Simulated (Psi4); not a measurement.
# Excited-state calculation of HBr

HBr, SMILES Br, computed with TDA (CAM-B3LYP)/pcseg-1, RKS (Psi4 1.11).

The geometry was optimised with CAM-B3LYP/pcseg-1.

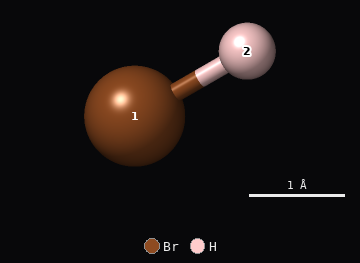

Fig. 1: The structure as given in the input (ball-and-stick view, seen at an oblique angle; atoms are numbered from 1 in the order of the input). Bond lengths as drawn: Br–H 1.43 Å.

Input (calc.dat)
```python
memory 1600 MB

molecule molecule1 {
  0 1
  Br
  H 1 R2

  R2 = 1.425265
}

set {
  basis        pcseg-1
  save_jk      true
  df_basis_scf def2-universal-jkfit
}

from psi4.driver.procrouting.response.scf_response import tdscf_excitations
result, w = energy("cam-b3lyp", return_wfn=True)
states = tdscf_excitations(w, states=6, tda=True)
```

Launch command:
```bash
psi4 -i calc.dat -o calc.out -n 1
```

Output
```
Psi4 1.11 release

   => Loading Basis Set <=

    Name: PCSEG-1
    Role: ORBITAL
    Keyword: BASIS

         ---------------------------------------------------------
                                   SCF
                              RKS Reference
                        1 Threads,   1525 MiB Core
         ---------------------------------------------------------

  ==> Geometry <==

    Molecular point group: c2v
    Full point group: C_inf_v

    Geometry (in Angstrom), charge = 0, multiplicity = 1:

       Center              X                  Y                   Z               Mass
    ------------   -----------------  -----------------  -----------------  -----------------
         BR           0.000000000000     0.000000000000    -0.017971809196    78.918337600000
         H            0.000000000000     0.000000000000     1.407293190804     1.007825032230

  Running in c2v symmetry.

  Rotational constants: A = ************  B =      8.33933  C =      8.33933 [cm^-1]
  Rotational constants: A = ************  B = 250006.81739  C = 250006.81739 [MHz]
  Nuclear repulsion =   12.994918400051922

  Charge       = 0
  Multiplicity = 1
  Electrons    = 36
  Nalpha       = 18
  Nbeta        = 18

  ==> Algorithm <==

  SCF Algorithm Type is DF.
  DIIS enabled.
  MOM disabled.
  Fractional occupation disabled.
  Guess Type is SAD.
  Energy threshold   = 1.00e-06
  Density threshold  = 1.00e-06
  Integral threshold = 1.00e-12

  ==> Primary Basis <==

  Basis Set: PCSEG-1
    Blend: PCSEG-1
    Number of shells: 14
    Number of basis functions: 32
    Number of Cartesian functions: 34
    Spherical Harmonics?: true
    Max angular momentum: 2

  ==> DFT Potential <==

   => LibXC <=

    Version 7.1.2

   => Composite Functional: CAM-B3LYP <=

    CAM-B3LYP Hyb-GGA Exchange-Correlation Functional

    Deriv               =              1
    GGA                 =           TRUE
    Meta                =          FALSE

    Exchange Hybrid     =           TRUE
    MP2 Hybrid          =          FALSE

   => Exchange Functionals <=

    0.3500         Becke 88 [omega = 0.3300]
    0.4600   Short-range recipe for B88 functional - erf [omega = 0.3300]

   => Exact (HF) Exchange <=

    0.4600            HF,LR [omega = 0.3300]
    0.1900               HF

   => Correlation Functionals <=

    0.1900   Vosko, Wilk & Nusair (VWN5)
    0.8100   Lee, Yang & Parr

   => LibXC Density Thresholds  <==

    XC_HYB_GGA_XC_CAM_B3LYP:  1.00E-14

   => Molecular Quadrature <=

    Radial Scheme          =       TREUTLER
    Pruning Scheme         =           NONE
    Nuclear Scheme         =       TREUTLER

    Blocking Scheme        =         OCTREE
    BS radius alpha        =              1
    Pruning alpha          =              1
    Radial Points          =             75
    Spherical Points       =            302
    Total Points           =          42222
    Total Blocks           =            380
    Max Points             =            255
    Max Functions          =             32
    Weights Tolerance      =       1.00E-15

   => Loading Basis Set <=

    Name: DEF2-UNIVERSAL-JKFIT
    Role: JKFIT
    Keyword: DF_BASIS_SCF

  ==> Integral Setup <==

  DFHelper Memory: AOs need 0.007 GiB; user supplied 1.083 GiB.
  SCF_SUBTYPE=INCORE selected. In-core MEM_DF algorithm will be used.
  Using in-core AOs.

  ==> MemDFJK: Density-Fitted J/K Matrices <==

    J tasked:                   Yes
    K tasked:                   Yes
    wK tasked:                  Yes
    Omega:                3.300E-01
    Memory [MiB]:              1109
    Algorithm:                 Core
    Schwarz Cutoff:           1E-12
    Mask sparsity (%):       0.0000
    Fitting Condition:        1E-10

   => Auxiliary Basis Set <=

  Basis Set: DEF2-UNIVERSAL-JKFIT
    Blend: DEF2-UNIVERSAL-JKFIT
    Number of shells: 66
    Number of basis functions: 284
    Number of Cartesian functions: 391
    Spherical Harmonics?: true
    Max angular momentum: 5

  Cached 100.0% of DFT collocation blocks in 0.034 [GiB].

  Minimum eigenvalue in the overlap matrix is 5.0144913953E-02.
  Reciprocal condition number of the overlap matrix is 1.6393710315E-02.
    Using symmetric orthogonalization.

  ==> Pre-Iterations <==

  SCF Guess: Superposition of Atomic Densities via on-the-fly atomic UHF (no occupation information).

   -------------------------
    Irrep   Nso     Nmo
   -------------------------
     A1        16      16
     A2         2       2
     B1         7       7
     B2         7       7
   -------------------------
    Total      32      32
   -------------------------

  ==> Iterations <==

                           Total Energy        Delta E     RMS |[F,P]|

   @DF-RKS iter SAD: -2573.11355896476516   -2.57311e+03   0.00000e+00
   @DF-RKS iter   1: -2574.45912631700639   -1.34557e+00   2.99305e-02 ADIIS/DIIS
   @DF-RKS iter   2: -2574.54139288942724   -8.22666e-02   1.72845e-02 ADIIS/DIIS
   @DF-RKS iter   3: -2574.58798553659835   -4.65926e-02   1.66383e-03 ADIIS/DIIS
   @DF-RKS iter   4: -2574.58859786232051   -6.12326e-04   2.08143e-04 ADIIS/DIIS
   @DF-RKS iter   5: -2574.58860917170250   -1.13094e-05   2.57373e-05 DIIS
   @DF-RKS iter   6: -2574.58860933249525   -1.60793e-07   2.12055e-06 DIIS
   @DF-RKS iter   7: -2574.58860933440565   -1.91039e-09   1.81518e-07 DIIS
  Energy and wave function converged.

  ==> Post-Iterations <==

   Electrons on quadrature grid:
      Ntotal   =   35.9999984959 ; deviation = -1.504e-06

    Orbital Energies [Eh]
    ---------------------

    Doubly Occupied:

       1A1  -482.807749     2A1   -62.495950     3A1   -56.351634
       1B2   -56.348070     1B1   -56.348070     4A1    -8.752625
       5A1    -6.611555     2B2    -6.597843     2B1    -6.597843
       6A1    -2.730308     3B2    -2.725935     3B1    -2.725935
       7A1    -2.715145     1A2    -2.715145     8A1    -0.871927
       9A1    -0.506351     4B1    -0.366075     4B2    -0.366075

    Virtual:

      10A1     0.037291    11A1     0.292895    12A1     0.468957
       5B1     0.488125     5B2     0.488125    13A1     0.527131
       2A2     0.527131     6B2     0.676749     6B1     0.676749
      14A1     0.715160    15A1     0.937002     7B2     1.955063
       7B1     1.955063    16A1     2.368740

    Final Occupation by Irrep:
             A1    A2    B1    B2
    DOCC [     9,    1,    4,    4 ]
    NA   [     9,    1,    4,    4 ]
    NB   [     9,    1,    4,    4 ]

  @DF-RKS Final Energy: -2574.58860933440565

   => Energetics <=

    Nuclear Repulsion Energy =             12.9949184000519224
    One-Electron Energy =               -3608.3907277511211760
    Two-Electron Energy =                1092.5687670431095739
    DFT Exchange-Correlation Energy =     -71.7615670264464711
    Empirical Dispersion Energy =           0.0000000000000000
    VV10 Nonlocal Energy =                  0.0000000000000000
    Total Energy =                      -2574.5886093344056462

Computation Completed

Properties will be evaluated at   0.000000,   0.000000,   0.000000 [a0]

Properties computed using the SCF density matrix

 Multipole Moments:

 ------------------------------------------------------------------------------------
     Multipole            Electronic (a.u.)      Nuclear  (a.u.)        Total (a.u.)
 ------------------------------------------------------------------------------------

 L = 1.  Multiply by 2.5417464519 to convert [e a0] to [Debye]
 Dipole X            :          0.0000000            0.0000000            0.0000000
 Dipole Y            :          0.0000000            0.0000000            0.0000000
 Dipole Z            :         -1.0471171            1.4707358            0.4236187
 Magnitude           :                                                    0.4236187

 ------------------------------------------------------------------------------------

	total time  =          2 seconds =       0.03 minutes

******************************************************************************************
**********                               WARNING                                **********
**********       The names of excited state variables changed between 1.5       **********
**********     and 1.6. For a quick solution, remove the symmetry specifier     **********
**********   from the variable name. For full details, see 'Notes on Psivars'   **********
**********                        in the documentation.                         **********
******************************************************************************************

         ---------------------------------------------------------
                         TDSCF excitation energies
         ---------------------------------------------------------

  ==> Options <==

     Residual threshold  : 1.0000e-04
     Initial guess       : denominators
     Reference           : RHF
     Solver type         : TDA (Davidson)

  ==> Requested Excitations <==

      2 singlet states with A1 symmetry
      2 singlet states with A2 symmetry
      1 singlet states with B1 symmetry
      1 singlet states with B2 symmetry

  ==> Seeking the lowest 2 singlet states with A1 symmetry

                         Generalized Davidson Solver

  ==> Options <==

    Max number of iterations        = 60
    Eigenvector tolerance           = 1.0000e-04
    Max number of expansion vectors = 400

  => Iterations <=
                           Max[D[value]]     Max[|R|]   # vectors
  DavidsonSolver iter   1:   6.62292e-01  5.77331e-02      8
  DavidsonSolver iter   2:   4.18258e-03  8.99834e-03     10
  DavidsonSolver iter   3:   3.20313e-05  9.54999e-04     12
  DavidsonSolver iter   4:   3.78682e-07  6.49111e-05     14      Converged

  ==> Seeking the lowest 2 singlet states with A2 symmetry

                         Generalized Davidson Solver

  ==> Options <==

    Max number of iterations        = 60
    Eigenvector tolerance           = 1.0000e-04
    Max number of expansion vectors = 400

  => Iterations <=
                           Max[D[value]]     Max[|R|]   # vectors
  DavidsonSolver iter   1:   6.65255e-01  5.39531e-03      8
  DavidsonSolver iter   2:   9.63459e-06  1.37049e-04     10
  DavidsonSolver iter   3:   3.82598e-09  1.92812e-05     11      Converged

  ==> Seeking the lowest 1 singlet states with B1 symmetry

                         Generalized Davidson Solver

  ==> Options <==

    Max number of iterations        = 60
    Eigenvector tolerance           = 1.0000e-04
    Max number of expansion vectors = 200

  => Iterations <=
                           Max[D[value]]     Max[|R|]   # vectors
  DavidsonSolver iter   1:   2.53243e-01  3.84703e-02      4
  DavidsonSolver iter   2:   1.86949e-03  4.19080e-03      5
  DavidsonSolver iter   3:   1.65687e-05  3.44430e-04      6
  DavidsonSolver iter   4:   5.95896e-08  3.90466e-05      7      Converged

  ==> Seeking the lowest 1 singlet states with B2 symmetry

                         Generalized Davidson Solver

  ==> Options <==

    Max number of iterations        = 60
    Eigenvector tolerance           = 1.0000e-04
    Max number of expansion vectors = 200

  => Iterations <=
                           Max[D[value]]     Max[|R|]   # vectors
  DavidsonSolver iter   1:   2.53243e-01  3.84703e-02      4
  DavidsonSolver iter   2:   1.86949e-03  4.19080e-03      5
  DavidsonSolver iter   3:   1.65687e-05  3.44430e-04      6
  DavidsonSolver iter   4:   5.95896e-08  3.90466e-05      7      Converged

******************************************************************************************
**********                               WARNING                                **********
**********  Length-gauge rotatory strengths are **NOT** gauge-origin invariant  **********
******************************************************************************************

                                    Excitation Energy         Total Energy        Oscillator Strength             Rotatory Strength
     #   Sym: GS->ES (Trans)        au              eV              au          au (length)    au (velocity)    au (length)    au (velocity)
    ---- -------------------- --------------- --------------- --------------- --------------- --------------- --------------- ---------------
     1      A1->B2 (1 B2)      0.25136         6.83978        -2574.33725      0.0019          0.0310          0.0000         -0.0000
     2      A1->B1 (1 B1)      0.25136         6.83978        -2574.33725      0.0019          0.0310          0.0000         -0.0000
     3      A1->A1 (1 A1)      0.44487         12.10546       -2574.14374      0.7317          0.4056          0.0000         -0.0000
     4      A1->A2 (1 A2)      0.65686         17.87396       -2573.93175      0.0000          0.0000          0.0000         -0.0000
     5      A1->A1 (1 A1)      0.66085         17.98254       -2573.92776      0.0474          0.0524          0.0000         -0.0000
     6      A1->A2 (1 A2)      0.66525         18.10225       -2573.92336      0.0000          0.0000          0.0000         -0.0000

Contributing excitations
Only contributions with abs(coeff) > 1.00e-01 will be printed:

Excited State    1 (1 B2):   0.25136 au   181.27 nm f = 0.0019
  Sums of squares: Xssq =  1.000000e+00
      4b2  ->  10a1     0.996660 (99.333%)

Excited State    2 (1 B1):   0.25136 au   181.27 nm f = 0.0019
  Sums of squares: Xssq =  1.000000e+00
      4b1  ->  10a1     0.996660 (99.333%)

Excited State    3 (1 A1):   0.44487 au   102.42 nm f = 0.7317
  Sums of squares: Xssq =  1.000000e+00
      9a1  ->  10a1     0.970836 (94.252%)
      9a1  ->  11a1     0.124700 ( 1.555%)
      4b1  ->   5b1     0.126213 ( 1.593%)
      4b2  ->   5b2     0.126213 ( 1.593%)

Excited State    4 (1 A2):   0.65686 au   69.37 nm f = 0.0000
  Sums of squares: Xssq =  1.000000e+00
      4b1  ->   5b2    -0.707099 (49.999%)
      4b2  ->   5b1     0.707099 (49.999%)

Excited State    5 (1 A1):   0.66085 au   68.95 nm f = 0.0474
  Sums of squares: Xssq =  1.000000e+00
      8a1  ->  10a1     0.114068 ( 1.301%)
      9a1  ->  11a1    -0.850239 (72.291%)
      4b1  ->   5b1     0.358303 (12.838%)
      4b2  ->   5b2     0.358300 (12.838%)

Excited State    6 (1 A2):   0.66525 au   68.49 nm f = 0.0000
  Sums of squares: Xssq =  1.000000e+00
      4b1  ->   5b2    -0.706855 (49.964%)
      4b2  ->   5b1    -0.706855 (49.964%)

******************************************************************************************
**********                               WARNING                                **********
**********       The names of excited state variables changed between 1.5       **********
**********     and 1.6. For a quick solution, remove the symmetry specifier     **********
**********   from the variable name. For full details, see 'Notes on Psivars'   **********
**********                        in the documentation.                         **********
******************************************************************************************

    Psi4 run time: 0:00:05.67
```

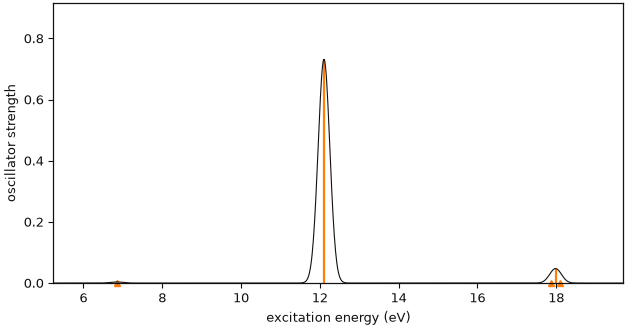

Fig. 2: Computed excitations as sticks (degenerate states added up, dark ones marked on the axis), with a Gaussian envelope of 0.35 eV full width at half maximum, scaled to the tallest. Of the 6 states the lowest lies at 6.84 eV (f = 0.002); the strongest line is at 12.11 eV, or 102 nm (f = 0.732).

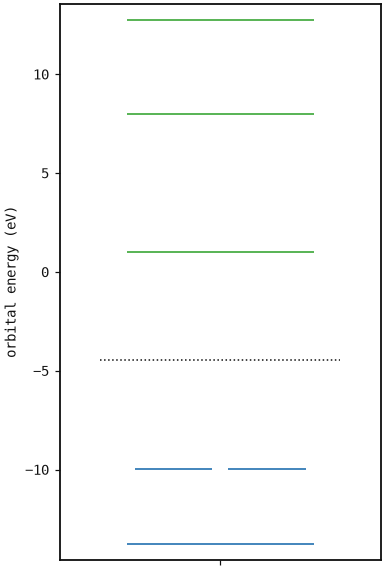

Fig. 3: Orbital energies near the frontier; the dotted line parts filled from empty levels, and levels within 0.02 eV of each other stand side by side. Highest filled −9.96 eV, lowest empty 1.01 eV, 10.97 eV apart.

Summary

```csv
quantity,value
outcome,converged
total energy,−2574.588609 hartree
basis functions,32
HOMO,−9.96 eV
LUMO,1.01 eV
dipole moment,1.08 D
lowest excitation,6.84 eV
hardware,"1 thread of Intel Xeon @ 2.50GHz (Skylake/Cascade Lake), 12 GiB of memory available, shared host"
wall time,7.5 s
peak memory,0.25 GiB
```
